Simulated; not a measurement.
# Phonons of ScNiAu in the AlB2 type

Question: is the lattice of ScNiAu in the AlB2 type stable, and if so, what are its coupling constant and resistivity?

Main program and level: unnamed code; DFT PBEsol, scalar-relativistic, plane waves, PAW; PAW set soft_1.

The structure was built from a prototype and need not be the compound's stable phase.

### 1. Starting point

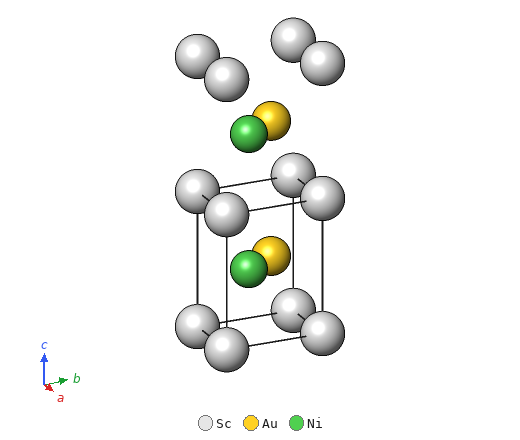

Start, viewed slightly off an axis; scandium white, gold yellow, nickel green. 1×1×2 cells are drawn. Some periodic images of atoms are drawn too.

### 2. Rough relaxation

The start is far from rest, so a relaxation with loose thresholds does the first part.

The input, input.yaml:

```yaml
crystal:
  lattice:
    - [3.8751, 0.0, 0.0]
    - [-1.93755, 3.35593, 0.0]
    - [0.0, 0.0, 4.06885]
  atoms:
    - { symbol: Sc, position: [0.0, 0.0, 0.0] }
    - { symbol: Au, position: [0.33333333, 0.66666667, 0.5] }
    - { symbol: Ni, position: [0.66666667, 0.33333333, 0.5] }
kpoints:
  mp_grid: { grid: [6, 6, 6] }
hamiltonian:
  xc: pbesol
  pseudopotentials: { kind: paw, paw: { folder: soft_1 }, xc_functional: pbe }
scf:
  occupations: { method: gaussian, width: 0.1 }
output:
  forces: true
  stress: true
  eigenvalues: true
relax:
  adjacent_minimum: "off"
  f_tol: 0.05
  max_steps: 80
  cell: { stress_tol: 0.5 }
```

Command:

```console
dft run input.yaml --threads 4 --pin off --max-ram 12288MiB --backend cpu --events-out ev --progress --plain --runs-dir out
```

Numbers of over 12 decimals in the logs are rounded to 6 here.

The log of the run:

```text
The last accepted step is kept in <dir> (removed where the run ends without a failure and the disk answers)
Engine: dft, aarch64-unknown-linux-gnu
Pseudopotentials: kind: paw
Pseudopotential: Sc, paw, valence charge 11, recommended cutoff 420 eV (normal), soft_1/Sc.paw
Pseudopotential: Au, paw, valence charge 19, recommended cutoff 420 eV (normal), soft_1/Au.paw
Pseudopotential: Ni, paw, valence charge 18, recommended cutoff 420 eV (normal), soft_1/Ni.paw
Functional definition: PBEsol
  exchange = pbesol_x
  correlation = pbesol_c
Crystal: 3 atoms, lattice volume = 52.914 Å³
Basis set: ecut = 420 eV, 1033 PW (Γ), exchange–correlation on 54×54×60 points (8 copies of the dense FFT grid, shifted against one another)
Bands: 29, of which v1, the nominal top of the filled ones, is band 24 counted from 1 (23 counted from 0)
Symmetry: 12 space group operations
Space group: P-6m2 (ITA 187), of the structure as read, at distance tolerance 3.8e-5 Å
k-points: 28 of 216 (time reversal used)
Non-local potential: Sc, projectors of the file, l = 0: 3, l = 1: 2, l = 2: 3, l = 3: 1
Non-local potential: Au, projectors of the file, l = 0: 3, l = 1: 2, l = 2: 2, l = 3: 1
Non-local potential: Ni, projectors of the file, l = 0: 3, l = 1: 2, l = 2: 3, l = 3: 1
PAW form: soft (Blöchl's): semilocal exchange-correlation on the pseudo side does not see the compensation charge
PAW frozen core: Sc, regenerated for the run's functional, and the local potential with it (the file was generated under x = pbe(κ = 0.804, μ = 0.219515), c = pbe(β = 0.066725))
PAW frozen core: Au, regenerated for the run's functional, and the local potential with it (the file was generated under x = pbe(κ = 0.804, μ = 0.219515), c = pbe(β = 0.066725))
PAW frozen core: Ni, regenerated for the run's functional, and the local potential with it (the file was generated under x = pbe(κ = 0.804, μ = 0.219515), c = pbe(β = 0.066725))
PAW one-centre angular grid: Sc, 590 points (default); XC on 64 Gauss nodes
PAW one-centre angular grid: Au, 590 points (default); XC on 64 Gauss nodes
PAW one-centre angular grid: Ni, 590 points (default); XC on 64 Gauss nodes
Initial density: superposition of atomic densities (chi_scale 0.1, normalization cell, long waves kept (reshape's long-wave potential 0.00 eV rms))
Initial wavefunctions: pseudopotential atomic-orbital guess
Functional: x = pbesol(κ = 0.804, μ = 0.123457), c = pbesol(β = 0.046)
SCF iter   1: F=—  HF=-20938.922149 eV  |F-HF|=—  |Δ(HF+E_count)|=         —  Δρ=3.82e-1  dr2=1.15e2  ethr=3.10e-3  ⟨swp⟩=5.1  Hψ=2780  notcnv=0
preconditioner: auto → Kerker (q_TF=auto, 2.684 Å⁻¹)  [metal: Δε(μ)=0.018 eV  Ē_g=4.927 eV  σ=0.100 eV  W_gap=0.10  n_scr=20 (ndim 8)  ℏωp=25.0 eV  f_vac=0.000  D(μ)=3.92/eV (n_scr^D=52)]
SCF iter   2: F=—  HF=-20930.013549 eV  |F-HF|=—  |Δ(HF+E_count)|=    8.91e0  Δρ=2.28e-1  dr2=4.18e1  ethr=3.10e-3  ⟨swp⟩=3.7  Hψ=2071  notcnv=0  defer=5
SCF iter   3: F=—  HF=-20926.745974 eV  |F-HF|=—  |Δ(HF+E_count)|=    3.27e0  Δρ=1.00e-1  dr2=1.07e1  ethr=3.10e-3  ⟨swp⟩=2.6  Hψ=1853  notcnv=0  defer=3
SCF iter   4: F=—  HF=-20925.634887 eV  |F-HF|=—  |Δ(HF+E_count)|=    1.11e0  Δρ=5.02e-2  dr2=2.20e0  ethr=3.10e-3  ⟨swp⟩=2.8  Hψ=1359  notcnv=0  defer=4
SCF iter   5: F=—  HF=-20925.358768 eV  |F-HF|=—  |Δ(HF+E_count)|=   2.76e-1  Δρ=1.33e-2  dr2=5.94e-2  ethr=3.10e-3  ⟨swp⟩=2.1  Hψ=1157  notcnv=0  defer=6
SCF iter   6: F=—  HF=-20925.366773 eV  |F-HF|=—  |Δ(HF+E_count)|=   8.00e-3  Δρ=4.30e-3  dr2=1.40e-2  ethr=1.24e-4  ⟨swp⟩=2.1  Hψ=1497  notcnv=0  defer=6
SCF iter   7: F=—  HF=-20925.364673 eV  |F-HF|=—  |Δ(HF+E_count)|=   2.10e-3  Δρ=5.04e-3  dr2=1.50e-2  ethr=2.92e-5  ⟨swp⟩=2.1  Hψ=984  notcnv=0  defer=6
SCF iter   8: F=—  HF=-20925.363679 eV  |F-HF|=—  |Δ(HF+E_count)|=   9.94e-4  Δρ=1.33e-3  dr2=1.41e-3  ethr=2.92e-5  ⟨swp⟩=1.0  Hψ=807  notcnv=0  defer=6
SCF iter   9: F=—  HF=-20925.363577 eV  |F-HF|=—  |Δ(HF+E_count)|=   1.02e-4  Δρ=2.44e-4  dr2=3.09e-5  ethr=2.93e-6  ⟨swp⟩=1.9  Hψ=921  notcnv=0  defer=6
SCF iter  10: F=—  HF=-20925.363561 eV  |F-HF|=—  |Δ(HF+E_count)|=   1.55e-5  Δρ=1.13e-4  dr2=4.72e-6  ethr=6.44e-8  ⟨swp⟩=2.0  Hψ=1356  notcnv=0  defer=6
SCF iter  11: F=—  HF=-20925.363561 eV  |F-HF|=—  |Δ(HF+E_count)|=   2.79e-7  Δρ=2.65e-5  dr2=3.33e-7  ethr=9.83e-9  ⟨swp⟩=1.7  Hψ=890  notcnv=0  defer=6
SCF iter  12: F=-20925.363561 eV  HF=-20925.363561 eV  |F-HF|=4.65e-8  |Δ(HF+E_count)|=   2.59e-8  Δρ=1.01e-5  dr2=6.41e-8  ethr=2.08e-10  ⟨swp⟩=5.6  Hψ=2934  notcnv=0
SCF 1 converged in 12 iterations: F = -20925.363561 eV  dr2 = 6.41e-8
  greatest PAW one-centre occupation: 1.001 electrons in one spin orbital (limit 2), on the Ni atom at site 2 (counted from 0), in its partial waves of l = 1
relax step   1: F+E_penalty+E_count = -20925.36356066 eV  Δ(F+E_penalty+E_count) = +0.000e0 eV  max|allowed force component| = 1.228e-16 eV/Å  Δτ_max = 0.0000 Å  P = +9.833 GPa  Ω = 52.914 Å³  (12 SCF iters, dr2 threshold 1.00e-7 eV, accepted)
Crystal: 3 atoms, lattice volume = 53.937 Å³
Basis set: ecut = 420 eV, 1057 PW (Γ), exchange–correlation on 54×54×60 points (8 copies of the dense FFT grid, shifted against one another)
Initial density: handed on by an earlier stage of this run
Initial wavefunctions: those handed on with the density
iter 1 solved again at ethr=1.17e-4 eV; its pass at ethr=3.10e-3 eV (dr2=5.59e-2 eV) is discarded
SCF iter   1: F=—  HF=-20925.904956 eV  |F-HF|=—  |Δ(HF+E_count)|=         —  Δρ=8.28e-3  dr2=5.59e-2  ethr=1.17e-4  ⟨swp⟩=2.0  Hψ=4818  notcnv=0
preconditioner: auto → Kerker (q_TF=auto, 2.676 Å⁻¹)  [metal: Δε(μ)=0.010 eV  Ē_g=5.123 eV  σ=0.100 eV  W_gap=0.06  n_scr=20 (ndim 8)  ℏωp=24.8 eV  f_vac=0.000  D(μ)=2.57/eV (n_scr^D=20)]
SCF iter   2: F=—  HF=-20925.894872 eV  |F-HF|=—  |Δ(HF+E_count)|=   1.01e-2  Δρ=4.56e-3  dr2=1.85e-2  ethr=1.17e-4  ⟨swp⟩=1.5  Hψ=981  notcnv=0
SCF iter   3: F=—  HF=-20925.890153 eV  |F-HF|=—  |Δ(HF+E_count)|=   4.72e-3  Δρ=1.54e-3  dr2=1.46e-3  ethr=3.85e-5  ⟨swp⟩=2.0  Hψ=1134  notcnv=0
SCF iter   4: F=—  HF=-20925.889828 eV  |F-HF|=—  |Δ(HF+E_count)|=   3.25e-4  Δρ=9.25e-4  dr2=4.60e-4  ethr=3.03e-6  ⟨swp⟩=2.0  Hψ=1329  notcnv=0
SCF iter   5: F=—  HF=-20925.889744 eV  |F-HF|=—  |Δ(HF+E_count)|=   8.37e-5  Δρ=1.86e-4  dr2=3.85e-5  ethr=9.59e-7  ⟨swp⟩=1.8  Hψ=936  notcnv=0
SCF iter   6: F=—  HF=-20925.889714 eV  |F-HF|=—  |Δ(HF+E_count)|=   3.04e-5  Δρ=6.64e-5  dr2=2.59e-6  ethr=8.03e-8  ⟨swp⟩=2.0  Hψ=1384  notcnv=0
SCF iter   7: F=—  HF=-20925.889714 eV  |F-HF|=—  |Δ(HF+E_count)|=   5.06e-7  Δρ=3.73e-5  dr2=6.41e-7  ethr=5.39e-9  ⟨swp⟩=2.0  Hψ=1316  notcnv=0
[...]
SCF iter   4: F=—  HF=-20926.147511 eV  |F-HF|=—  |Δ(HF+E_count)|=   6.89e-5  Δρ=2.86e-4  dr2=6.03e-5  ethr=8.34e-7  ⟨swp⟩=2.3  Hψ=1451  notcnv=0
SCF iter   5: F=—  HF=-20926.147506 eV  |F-HF|=—  |Δ(HF+E_count)|=   4.55e-6  Δρ=1.21e-4  dr2=1.26e-5  ethr=1.26e-7  ⟨swp⟩=2.1  Hψ=1213  notcnv=0
SCF iter   6: F=—  HF=-20926.147504 eV  |F-HF|=—  |Δ(HF+E_count)|=   2.64e-6  Δρ=5.89e-5  dr2=1.38e-6  ethr=2.62e-8  ⟨swp⟩=2.0  Hψ=1199  notcnv=0
SCF iter   7: F=-20926.147504 eV  HF=-20926.147504 eV  |F-HF|=1.46e-8  |Δ(HF+E_count)|=   1.48e-7  Δρ=1.18e-5  dr2=7.73e-8  ethr=6.25e-10  ⟨swp⟩=6.9  Hψ=4068  notcnv=0
SCF 3 converged in 7 iterations: F = -20926.147504 eV  dr2 = 7.73e-8
relax step   3: F+E_penalty+E_count = -20926.14750370 eV  Δ(F+E_penalty+E_count) = -2.578e-1 eV  max|allowed force component| = 6.091e-17 eV/Å  Δτ_max = 0.0000 Å  P = +0.703 GPa  Ω = 52.905 Å³  energy of the carried Pulay correction = -1.749e-4 eV  (7 SCF iters, dr2 threshold 3.00e-7 eV, accepted)
[...]
relax step   4: F+E_penalty+E_count = -20926.31456183 eV  Δ(F+E_penalty+E_count) = -1.671e-1 eV  max|allowed force component| = 5.397e-17 eV/Å  Δτ_max = 0.0000 Å  P = +0.783 GPa  Ω = 51.593 Å³  energy of the carried Pulay correction = +9.967e-5 eV  (7 SCF iters, dr2 threshold 3.00e-7 eV, accepted)
[...]
relax step   5: F+E_penalty+E_count = -20926.46486440 eV  Δ(F+E_penalty+E_count) = -1.503e-1 eV  max|allowed force component| = 5.397e-17 eV/Å  Δτ_max = 0.0000 Å  P = +0.563 GPa  Ω = 50.358 Å³  energy of the carried Pulay correction = +3.608e-4 eV  (7 SCF iters, dr2 threshold 3.00e-7 eV, accepted)
[...]
relax step   6: F+E_penalty+E_count = -20926.52888068 eV  Δ(F+E_penalty+E_count) = -6.402e-2 eV  max|allowed force component| = 2.853e-17 eV/Å  Δτ_max = 0.0000 Å  P = +0.821 GPa  Ω = 48.994 Å³  energy of the carried Pulay correction = +6.683e-4 eV  (7 SCF iters, dr2 threshold 3.00e-7 eV, accepted)
[...]
relax step   7: F+E_penalty+E_count = -20926.52952624 eV  Δ(F+E_penalty+E_count) = -6.456e-4 eV  max|allowed force component| = 1.156e-17 eV/Å  Δτ_max = 0.0000 Å  P = +0.152 GPa  Ω = 49.217 Å³  energy of the carried Pulay correction = +6.042e-4 eV  (6 SCF iters, dr2 threshold 3.00e-7 eV, accepted)
[...]
relax step   8: F+E_penalty+E_count = -20926.53689911 eV  Δ(F+E_penalty+E_count) = -7.373e-3 eV  max|allowed force component| = 1.542e-17 eV/Å  Δτ_max = 0.0000 Å  P = +0.495 GPa  Ω = 49.217 Å³  stress off target by 7.24e-1 GPa  SCF on the basis re-selected at this cell (its energy is not comparable with the rows above)  (7 SCF iters)
[...]
relax step   9: F+E_penalty+E_count = -20926.53741943 eV  Δ(F+E_penalty+E_count) = -5.203e-4 eV  max|allowed force component| = 4.163e-17 eV/Å  Δτ_max = 0.0000 Å  P = +0.039 GPa  Ω = 49.312 Å³  energy of the carried Pulay correction = -2.637e-5 eV  (6 SCF iters, dr2 threshold 3.00e-7 eV, accepted)
iter 1 solved again at ethr=3.66e-8 eV; its pass at ethr=3.10e-3 eV (dr2=1.76e-5 eV) is discarded
SCF iter   1: F=—  HF=-20926.537454 eV  |F-HF|=—  |Δ(HF+E_count)|=         —  Δρ=1.17e-5  dr2=5.44e-8  ethr=3.66e-8  ⟨swp⟩=3.0  Hψ=5154  notcnv=0
preconditioner: auto → Kerker (q_TF=auto, 2.716 Å⁻¹)  [metal: Δε(μ)=0.073 eV  Ē_g=10.230 eV  σ=0.100 eV  W_gap=0.38  n_scr=20 (ndim 8)  ℏωp=29.0 eV  f_vac=0.000  D(μ)=2.96/eV (n_scr^D=26)]
SCF iter   2: F=—  HF=-20926.537448 eV  |F-HF|=—  |Δ(HF+E_count)|=   5.75e-6  Δρ=6.39e-6  dr2=2.26e-8  ethr=1.13e-10  ⟨swp⟩=2.1  Hψ=1155  notcnv=0
iter 3 did not close the SCF: its close was put off for the readings that it lacked (scf_convergence_deferred on its scf_iter line)
SCF iter   3: F=-20926.537448 eV  HF=-20926.537448 eV  |F-HF|=1.12e-9  |Δ(HF+E_count)|=   3.74e-9  Δρ=1.22e-6  dr2=1.61e-9  ethr=4.70e-11  ⟨swp⟩=2.0  Hψ=898  notcnv=0
iter 4 did not close the SCF: its close was put off for the readings that it lacked (scf_convergence_deferred on its scf_iter line)
SCF iter   4: F=-20926.537448 eV  HF=-20926.537448 eV  |F-HF|=9.46e-11  |Δ(HF+E_count)|=  4.11e-10  Δρ=6.41e-7  dr2=1.29e-10  ethr=3.35e-12  ⟨swp⟩=2.0  Hψ=1092  notcnv=0
iter 5 did not close the SCF: its close was put off for the readings that it lacked (scf_convergence_deferred on its scf_iter line)
SCF iter   5: F=-20926.537448 eV  HF=-20926.537448 eV  |F-HF|=3.64e-12  |Δ(HF+E_count)|=  7.28e-12  Δρ=1.75e-7  dr2=7.75e-12  ethr=1.00e-12  ⟨swp⟩=1.0  Hψ=812  notcnv=0
SCF iter   6: F=-20926.537448 eV  HF=-20926.537448 eV  |F-HF|=7.28e-12  |Δ(HF+E_count)|=  7.28e-12  Δρ=6.13e-8  dr2=1.47e-12  ethr=1.00e-12  ⟨swp⟩=2.0  Hψ=1831  notcnv=0
SCF 10 converged in 6 iterations: F = -20926.537448 eV  dr2 = 1.47e-12
relax step  10: F+E_penalty+E_count = -20926.53744783 eV  Δ(F+E_penalty+E_count) = -2.840e-5 eV  max|allowed force component| = 3.547e-17 eV/Å  Δτ_max = 0.0000 Å  P = +0.039 GPa  Ω = 49.312 Å³  stress off target by 6.56e-2 GPa  SCF on the basis re-selected at this cell (its energy is not comparable with the rows above)  (6 SCF iters)
basis re-selected at this cell: Δ(F+E_penalty+E_count) = -2.840e-5 eV, ΔP = -0.000 GPa vs the last step (what re-selecting the basis moved, of the pressure what is left beyond the Pulay correction that the steps carried, after the strain that the cell walked since its last selection, with what the two solves' SCF thresholds leave and, on support functions, any second-order correction that the steps lacked; it is no m [...]
SCF converged after 6 iterations
Free energy (F): -20926.537448 eV
Harris-Foulkes:  -20926.537448 eV  (|F-HF|=7.28e-12)
Internal energy: -20926.522636 eV  (E = F + TS)
E sigma→0 (E₀):  -20926.530042 eV
Entropy (-TS):   -0.014812 eV (-4.937 meV/atom)
Fermi energy:    15.679231 eV
--- Per-component energies (eV) ---
  E_band       = -730.364594
  E_kinetic    = 1126.367787
  E_local      = -6154.142967  (includes V_loc(G=0)·N_el)
  E_nonlocal   = 128.751155
  E_hartree    = 2926.659370
  E_xc         = -412.382885
  E_vxc        = -512.870368  (∫ρ·V_xc dr)
  E_paw        = -12181.033632  (= ΣΔE_a)
  E_vpaw       = -1171.791619  (= ΣTr[D̂ρ^β])
  E_aug_tail   = 0.002586  (compensation charges beyond the density's cutoff)
  E_ewald      = -6361.379891
  E_core_change = 0.635841  (= ΣΔE_core)
  E_smearing   = -0.014812  (= −TS)
  E_closure    = -0.000000  (closes the sum)
  Σ components = -20926.537448   (vs F -20926.537448, Δ=0.00e0)
--- Forces (eV/Å), atoms counted from 1 ---
  atom   1  Sc     0.00000000    -0.00000000    -0.00000000
  atom   2  Au    -0.00000000    -0.00000000     0.00000000
  atom   3  Ni     0.00000000     0.00000000     0.00000000
  max |Σ_I F_I| component: 3.24e-17 eV/Å
--- Stress (GPa, compression-positive) ---
        0.065589       0.000000       0.000000
        0.000000       0.065589       0.000000
        0.000000       0.000000      -0.014862
  P = ⅓ Tr σ = 0.0388 GPa (0.388 kbar)
--- Band table (eV; the first three rows and the last of 28) ---
  k-point 0: bands = [... 20 lower, 13.8528, 14.7493, 14.7493, 15.9134, 15.9134, 16.2579, 18.7824, 18.7824, ... 1 higher]
  k-point 1: bands = [... 20 lower, 14.1008, 14.6067, 14.6067, 16.5709, 16.5709, 16.6633, 18.4796, 18.4796, ... 1 higher]
  k-point 2: bands = [... 20 lower, 14.4056, 14.4056, 14.6054, 16.5375, 17.7732, 17.7732, 18.0978, 18.0978, ... 1 higher]
  k-point 27: bands = [... 20 lower, 14.3816, 14.6222, 15.2961, 15.6190, 16.0549, 16.1548, 16.5452, 19.1152, ... 1 higher]
--- Relaxed structure (8 steps of the walk, 8 accepted, 2 SCFs on fresh bases) ---
  F+E_penalty+E_count = -20926.53744783 eV   max|allowed force component| = 3.547e-17 eV/Å   (the final SCF, on the basis selected at the relaxed cell)
  cell:  # Å, volume = 49.3120 Å³
    - [4.299091, 4.7072759013002216e-17, 0]
    - [-2.149545, 3.723122, 0]
    - [0, 0, 3.080836]
  atoms:
    - { symbol: Sc, position: [0, 0, 0] }
    - { symbol: Au, position: [0.333333, 0.666667, 0.5] }
    - { symbol: Ni, position: [0.666667, 0.333333, 0.5] }
```

Run time: 16 s. Hardware: 4 threads of Arm Neoverse V1, shared host; peak memory 0.43 GiB.

This run has no spin polarisation, although Ni can carry a moment.

The steps of the relaxation:

```
step  energy less that of the first step (eV)  largest force component (eV/Å)  pressure (GPa)  volume (Å³)
   1                                   0.0000                          0.0000            9.83        52.91
   2                                  -0.5262                          0.0000            1.90        53.94
   3                                  -0.7839                          0.0000            0.70        52.91
   4                                  -0.9510                          0.0000            0.78        51.59
   5                                  -1.1013                          0.0000            0.56        50.36
   6                                  -1.1653                          0.0000            0.82        48.99
   7                                  -1.1660                          0.0000            0.15        49.22
  8*                                  -1.1733                          0.0000            0.49        49.22
   9                                  -1.1739                          0.0000            0.04        49.31
 10*                                  -1.1739                          0.0000            0.04        49.31
```

Relaxation steps marked * repeat the geometry before them on a plane-wave basis chosen anew for their cell, so energy and pressure can jump there.

Forces are held to the 12 operations that the run works with; a distortion that breaks them can't arise in this run.

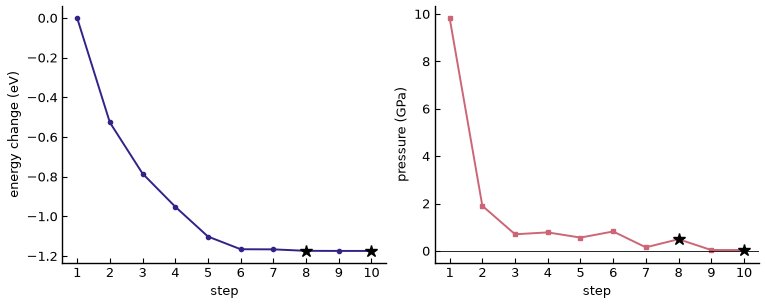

Energy and pressure along the relaxation. Stars mark steps on a basis chosen anew.

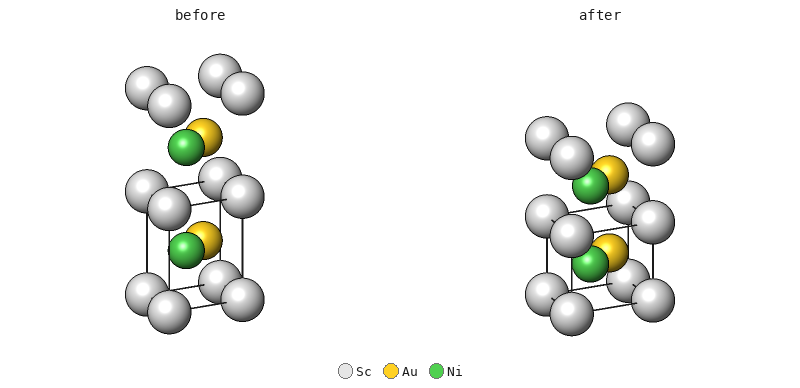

The structure before and after the relaxation, drawn at the same scale.

```
     cell as run  before  after   change
           a (Å)   3.875  4.299  +10.9 %
           b (Å)   3.875  4.299  +10.9 %
           c (Å)   4.069  3.081  -24.3 %
volume (Å³/atom)   17.64  16.44   -6.8 %
```

The relaxed structure:

```
Sc Au Ni
1.0
     4.29909    0.00000    0.00000
    -2.14955    3.72312    0.00000
     0.00000    0.00000    3.08084
Sc Au Ni
1 1 1
Direct
  0.00000 0.00000 0.00000
  0.33333 0.66667 0.50000
  0.66667 0.33333 0.50000
```

Numbers from this step:

```
pressure          : 0.03877 GPa
volume per atom   : 16.44 Å³/atom
metallic on mesh  : yes
gap on the k-mesh : 0 eV
```

The largest force is now zero by symmetry and the largest stress component 0.066 GPa.

### 3. Relaxation

The structure is brought to rest under this functional.

input.yaml, the sections that differ from step 2:

```yaml
crystal:
  lattice:
    - [4.2990908088, 0.0, 0.0]
    - [-2.1495454044, 3.7231218536, 0.0]
    - [0.0, 0.0, 3.0808363522]
  atoms:
    - { symbol: Sc, position: [0.0, 0.0, 0.0] }
    - { symbol: Au, position: [0.3333333333, 0.6666666667, 0.5] }
    - { symbol: Ni, position: [0.6666666667, 0.3333333333, 0.5] }
kpoints:
  mp_grid: { grid: [9, 9, 10] }
relax:
  adjacent_minimum: "off"
  f_tol: 0.005
  max_steps: 80
  cell: { stress_tol: 0.05 }
# hamiltonian, scf, output: as in step 2
```

The log of the run:

```text
[the first part of the log is left out]
  E_paw        = -12181.038470  (= ΣΔE_a)
  E_vpaw       = -1171.783987  (= ΣTr[D̂ρ^β])
  E_aug_tail   = 0.002595  (compensation charges beyond the density's cutoff)
  E_ewald      = -6369.867165
  E_core_change = 0.635841  (= ΣΔE_core)
  E_smearing   = -0.013289  (= −TS)
  E_closure    = 0.000000  (closes the sum)
  Σ components = -20926.533871   (vs F -20926.533871, Δ=0.00e0)
[...]
--- Stress (GPa, compression-positive) ---
       -0.000817       0.000000       0.000000
        0.000000      -0.000817       0.000000
        0.000000       0.000000       0.001605
  P = ⅓ Tr σ = -0.0000 GPa (-0.000 kbar)
--- Band table (eV; the first three rows and the last of 72) ---
[...]
--- Relaxed structure (4 steps of the walk, 4 accepted, 1 SCFs on fresh bases) ---
[...]
cell:  # Å, volume = 49.1826 Å³
    - [4.305027, 0.0, 0.0]
    - [-2.152513, 3.728263, 0.0]
    - [0.0, 0.0, 3.064284]
  atoms:
    - { symbol: Sc, position: [0, 0, 0.0] }
    - { symbol: Au, position: [0.333333, 0.666667, 0.500000] }
    - { symbol: Ni, position: [0.666667, 0.333333, 0.500000] }
```

Elapsed: 16 s, on 4 threads; peak memory 0.49 GiB; 61 s of CPU time.

Step by step:

```
step  energy less that of the first step (eV)  largest force component (eV/Å)  pressure (GPa)  volume (Å³)
   1                                   0.0000                          0.0000           -0.10        49.31
   2                                  -0.0004                          0.0000            0.28        49.08
   3                                  -0.0004                          0.0000           -0.15        49.22
   4                                  -0.0005                          0.0000            0.00        49.18
   5                                  -0.0005                          0.0000            0.00        49.18
```

The log counts 1 steps on a newly chosen plane-wave basis, not all of them marked here; energy and pressure can jump at such steps.

```
conventional cell, symmetrised  before  after  change
                         a (Å)   4.299  4.305  +0.1 %
                         b (Å)   4.299  4.305  +0.1 %
                         c (Å)   3.081  3.064  -0.5 %
              volume (Å³/atom)   16.44  16.39  -0.3 %
```

The relaxed structure:

```
Sc Au Ni
1.0
     4.30503    0.00000    0.00000
    -2.15251    3.72826    0.00000
     0.00000    0.00000    3.06428
Sc Au Ni
1 1 1
Direct
  0.00000 0.00000 0.00000
  0.33333 0.66667 0.50000
  0.66667 0.33333 0.50000
```

This step gave:

- pressure: -9.83e-6 GPa
- volume per atom: 16.39 Å³/atom

The largest force is now zero by symmetry and the largest stress component 0.0016 GPa.

(Part 1 of 3 ends here.)

[Logs are printed without paths, hosts, clocks, repeated set-up lines and the standing remarks that a program may print on its own settings, such as how far it seeks lower states.]

[Hosts, paths, dates, database ids (printed as entryN), source tags and the programs' standing remarks are cut or masked in the printed files.]
